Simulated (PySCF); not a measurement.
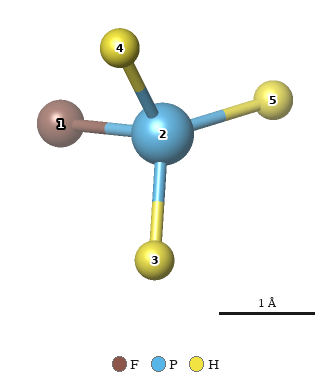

Fig. 1: The structure as given in the input (ball-and-stick view, seen at a tilt; atoms are numbered from 1 in the order of the input). Bond lengths as drawn: F–P 1.56 Å and H–P 1.38 Å.

## PH$_{3}$F (charge +1): single-point calculation

The run: single-point calculation of PH$_{3}$F, charge +1, multiplicity 3, SMILES F[PH3+]. Method and program: CCSDT/STO-3G, UHF (PySCF 2.14.0).

The run did not end well. The geometry is that of the parent species in another charge or spin state. The geometry comes from this level: GFN2-xTB.

Input file (input.py):
```python
from pyscf import gto, cc

molecule = gto.Mole()
molecule.atom = '''
F     -2.580402     0.473187     0.644586
P      0.231662    -0.042292    -0.057977
H      0.072150    -0.809974    -2.549940
H      0.918653    -1.905392     1.640528
H      1.357938     2.284471     0.322822
'''
molecule.verbose = 3
molecule.basis = 'sto-3g'
molecule.spin = 2
molecule.charge = 1
molecule.unit = 'bohr'
molecule.max_memory = 1860
molecule.build()

mf = molecule.UHF()
mf.conv_tol = 1e-10
mf.kernel()
if not mf.converged:
    mf = mf.newton().run(mf.mo_coeff, mf.mo_occ)

mycc = cc.CCSDT(mf, frozen=6)
mycc.kernel()
e_final = mycc.e_tot
print('E(%s) = %.9f' % ('CCSDT', e_final))
```

Machine: 1 thread of Arm Neoverse V1, 24 GiB of memory available, shared host.

Launch command:
```bash
OMP_NUM_THREADS=1 python input.py
```

The program's output:
```
WARN: HOMO 0.22829784559892 >= LUMO -0.463572818275351

converged SCF energy = -436.158092437497  <S^2> = 2.0127532  2S+1 = 3.0084901
_make_eris_incore_UCCSDT

WARN: A large `blksize_v_aaa` is being used, which may cause large memory consumption
      for storing contraction intermediates. If memory is sufficient, consider using
      `pyscf.cc.uccsdt_highm.UCCSDT` instead.

WARN: A large `blksize_v_aab` is being used, which may cause large memory consumption
      for storing contraction intermediates. If memory is sufficient, consider using
      `pyscf.cc.uccsdt_highm.UCCSDT` instead.

UCCSDT not converged
E(UCCSDT) = -436.219460958067   E_corr = -0.06136852056957764
E_corr(same-spin) = -0.00296678754811409
E_corr(oppo-spin) = -0.0584017330214636
E(CCSDT) = -436.219460958
```

Outcome:

```tsv
quantity	value
outcome	not converged
total energy	−436.219461 hartree
SCF energy	−436.158092 hartree
correlation energy	−0.061369 hartree
basis functions	17
T1 diagnostic	0.012
⟨S²⟩	2.013
wall time	2.8 s
peak memory	0.12 GiB
```

What went wrong:

The run did not converge. Its last values aren't those of a finished run. Also noted for this run: dipole of an ion depends on the origin.
